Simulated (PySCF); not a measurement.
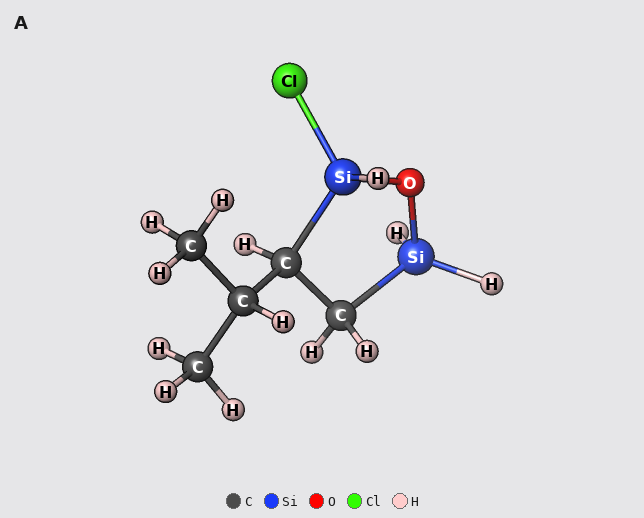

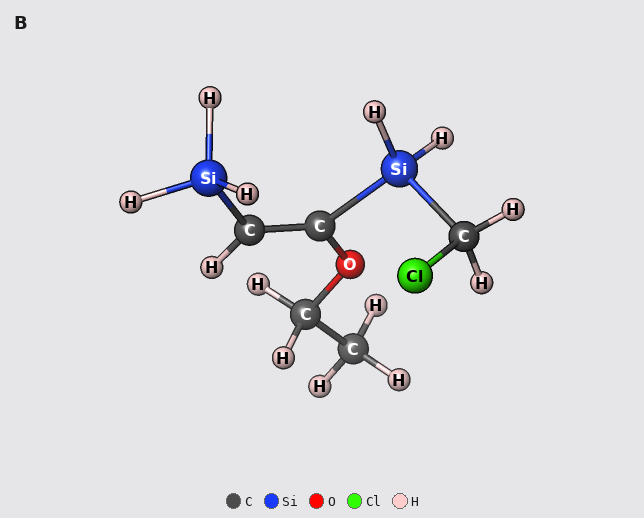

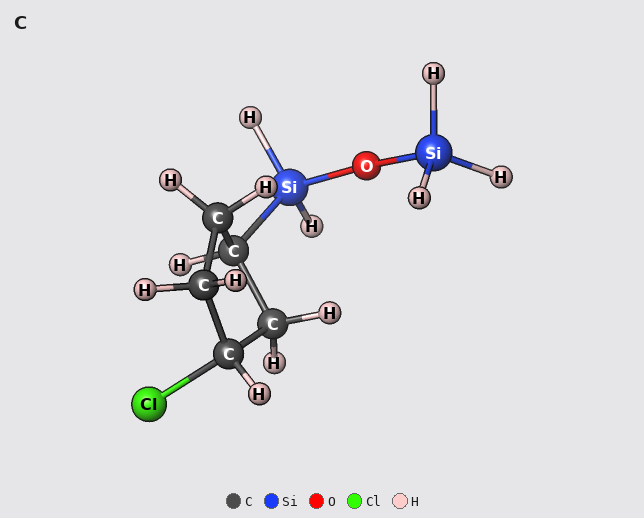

3 stationary structures of one formula. Geometries: GFN2-xTB. Electronic energies: PBE0/pcSseg-1 (PySCF 2.14.0), without zero-point energy. No frequency run is at hand to confirm each as a minimum. Each is one conformer, not always the lowest.

### Are they conformers, stereoisomers or constitutional isomers?

They are constitutional isomers of C5H13ClOSi2: A `CC(C)[C@@H]1C[SiH2]O[Si@H]1Cl`, B `CCO/C(=C/[SiH3])[SiH2]CCl`, C `[SiH3]O[SiH2][C@@H]1CC[C@@H](Cl)C1`.

### Rank them by energy, lowest first.

A is lowest; C lies 176.8 kJ/mol above it, B lies 474.0 kJ/mol above it.

The geometry is semi-empirical. Around Si such bond lengths and angles can be off by a tenth of an ångström or more and by several degrees, and values that hang on the shape move with them.

Timing: 3 timed runs behind this (PBE0/pcSseg-1 NMR shielding; inputs of 22 atoms) took 1.9 min of wall time each, on one thread of Arm Neoverse N1. The hosts were shared, so the times are rough.
